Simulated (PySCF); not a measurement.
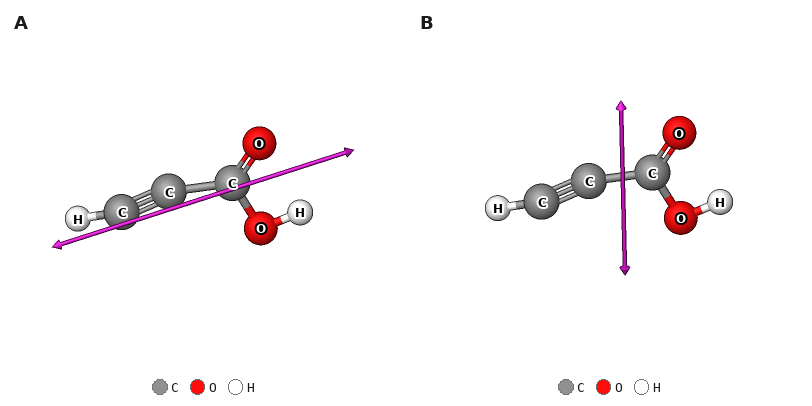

The double arrows show the directions of two transition dipoles from the ground state (lengths mean nothing). Geometry: a frame of a GFN2-xTB molecular-dynamics simulation, not a minimum. Level of theory: TDDFT PBE0/def2-SVPD, vertical, gas phase, core orbitals frozen in the response (PySCF 2.14.0).

One belongs to singlet state 3 and one to singlet state 4. Which is which?

Answer. A: state 3, 6.15 eV (202 nm), oscillator strength 0.093, mainly HOMO−1 → LUMO (weight 0.74).
B: state 4, 7.01 eV (177 nm), oscillator strength 0.050, mainly HOMO−3 → LUMO (weight 0.83).

The TDDFT PBE0/def2-SVPD run behind this (7 atoms in its input) took 5.3 s of wall time on one thread of Arm Neoverse V1, with a peak memory of 0.51 GiB. The host was shared, so the time is rough.
